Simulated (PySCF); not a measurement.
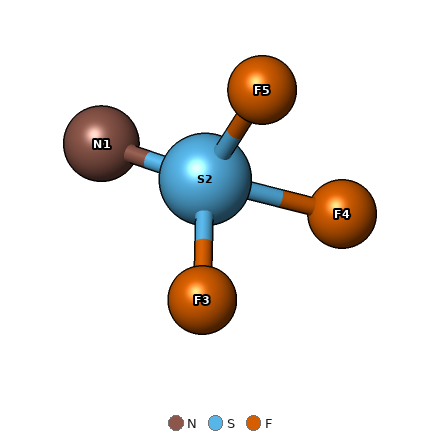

NSF₃, SMILES N#S(F)(F)F. Vertical core-electron binding energies by ΔSCF (SCAN, pcX-1 on the ionised atom, pcseg-1 elsewhere, spin-free X2C; PySCF 2.14.0, at a PBE0-D3(BJ)/def2-SVP geometry (no frequency check)), gas phase, against the vacuum level. One atom of each kind was ionised; within a panel, areas follow the number of like atoms and 2j + 1 (2p levels are split by first-order spin-orbit coupling, an approximation), each panel is scaled alone, Gaussians of 1.0 eV full width. Only the regions named are shown.

> Predict the S 2p, S 1s and F 1s photoelectron lines.

```
  level       atoms  binding energy (eV)
S 2p1/2          S2                179.3
S 2p3/2          S2                178.1
   S 1s          S2               2486.6
   F 1s  F3, F4, F5                694.9
```

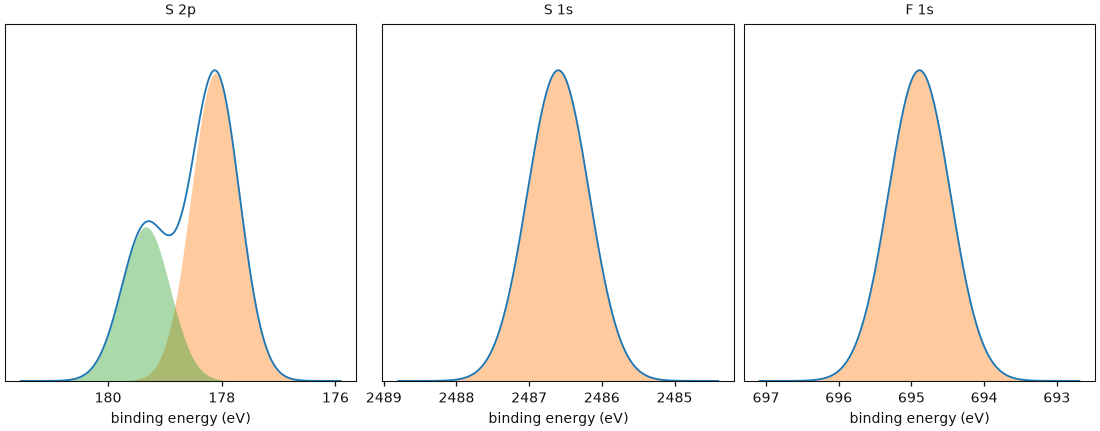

Run time: the PySCF run behind this (5 atoms in its input) needed 4.5 s on one thread of Intel Xeon 6975P-C, with a peak memory of 0.47 GiB. The host was shared with other jobs, which can slow a run.
